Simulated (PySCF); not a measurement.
```xyz
26

C     3.0538   -1.0454   -1.0868
C     1.8486   -0.1447   -1.1900
O     1.2572    0.0910   -2.2117
O     1.5232    0.3463    0.0041
C     0.3755    1.2057    0.1065
C     0.8210    2.4994    0.7791
C    -0.7119    0.4969    0.9168
C    -1.2153   -0.8121    0.2965
C    -2.1771   -1.4938    1.2686
C    -1.9034   -0.5799   -1.0467
H     3.6868   -0.9064   -1.9585
H     2.7135   -2.0791   -1.0746
H     3.6020   -0.8385   -0.1733
H     0.0218    1.4166   -0.9087
H    -0.0195    3.1825    0.8596
H     1.2058    2.2888    1.7739
H     1.6055    2.9751    0.1956
H    -0.3067    0.2851    1.9091
H    -1.5503    1.1864    1.0319
H    -0.3567   -1.4748    0.1396
H    -2.5134   -2.4460    0.8655
H    -1.6952   -1.6791    2.2262
H    -3.0498   -0.8666    1.4384
H    -2.3424   -1.5079   -1.4059
H    -1.1968   -0.2346   -1.7965
H    -2.6973    0.1576   -0.9454
```

Geometry: GFN2-xTB.

The calculation used B3LYP/6-31G*, SCF density, gas phase, non-relativistic in PySCF.

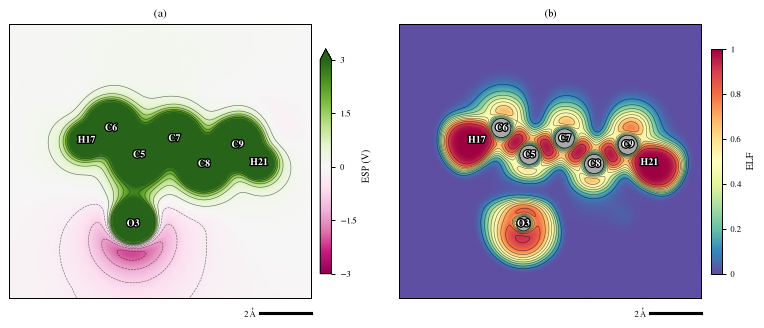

C8H16O2. (a) electrostatic potential; (b) electron localisation function on the plane of atoms C5, C7 and C8. Grey discs cover the atomic cores in the ELF map.

What do the fields say about this system?

- Atoms in the plane: O, C and H.
- C–C (1.52 Å): the ELF peaks at about 0.95 between the atoms; a covalent bond.
- C–H (1.09 Å): the ELF climbs to about 1 towards the hydrogen, as it does in any bond to H; a covalent bond by its length.
- The ELF also peaks beside O3, away from the bonds: lone-pair regions.
- Outside the dense part of the molecule the potential is most negative (−2.1 V) near O3.

Time and hardware: the B3LYP/6-31G* NMR shielding run behind this (26 atoms in its input) took 35 s of wall time on one thread of Intel Xeon 6975P-C, with a peak memory of 0.87 GiB. The host was shared, so the time is rough.
